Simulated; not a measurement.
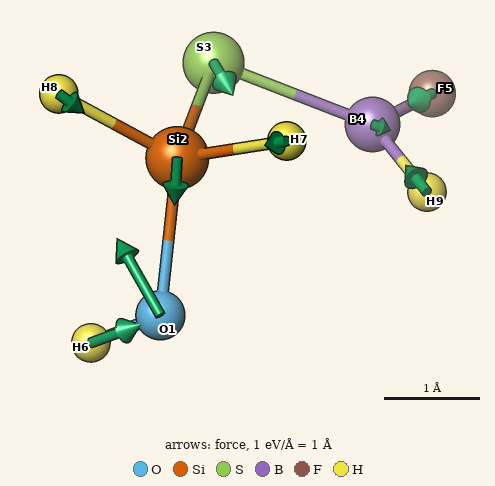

Starting geometry of BSiH$_{4}$SOF with the computed forces as green arrows. Style: ball-and-stick. Shown from a free direction.

The start comes from PBE-D4/def2-SVP.

Theory: RKS PBE0-D4/def2-TZVP.

Input file:
```yaml
crystal:
  periodic: [false, false, false]
  atoms:
    - {symbol: O, position_ang: [1.239598, -0.519191, -1.403802]}
    - {symbol: Si, position_ang: [0.532003, -1.055878, 0.015198]}
    - {symbol: S, position_ang: [-1.472000, -0.247808, 0.317867]}
    - {symbol: B, position_ang: [-0.979686, 1.470246, 0.633697]}
    - {symbol: F, position_ang: [-1.938375, 2.375447, 0.824287]}
    - {symbol: H, position_ang: [0.764801, -0.745651, -2.223169]}
    - {symbol: H, position_ang: [1.451661, -0.611215, 1.104281]}
    - {symbol: H, position_ang: [0.309175, -2.542588, 0.031001]}
    - {symbol: H, position_ang: [0.181222, 1.830338, 0.683639]}
basis:
  gaussian: {orbitals: def2-TZVP}
hamiltonian: {xc: pbe0, dispersion: d4}
relax: {f_tol: 0.005, max_steps: 150}
```

Run as
```bash
dft run in.yaml --threads 4 --pin off --events-out ev --progress --plain --max-ram 10444MiB
```

### What follows when this structure is relaxed?

It isn't relaxed: the largest force vector, on O1, is 0.99 eV/Å. The final displacements follow the starting forces only in part (cosine between the two patterns 0.60). The largest moves after the best rigid fit, 0.045 Å, are those of O1, S3 and H7. By element the largest moves are H 0.045 Å, S 0.045 Å, O 0.045 Å, F 0.028 Å, B 0.016 Å, Si 0.013 Å. Near-neighbour distances that change, for instance: O1–Si2 1.674 → 1.639 Å, Si2–S3 2.182 → 2.149 Å, B4–H9 1.216 → 1.196 Å, Si2–H8 1.503 → 1.483 Å. Bond angles that change, for instance: Si2–O1–H6 115.6° → 118.2°. After 8 accepted moves (9 points after the start) the energy has fallen by 1.16 kcal/mol. The largest force component goes from 0.79 to 0.0012 eV/Å. The line search rejected the trial step at point 2 of the run, counted from 0. The run took 18 s on 4 threads of Intel Xeon 6975P-C, with other jobs on the host.
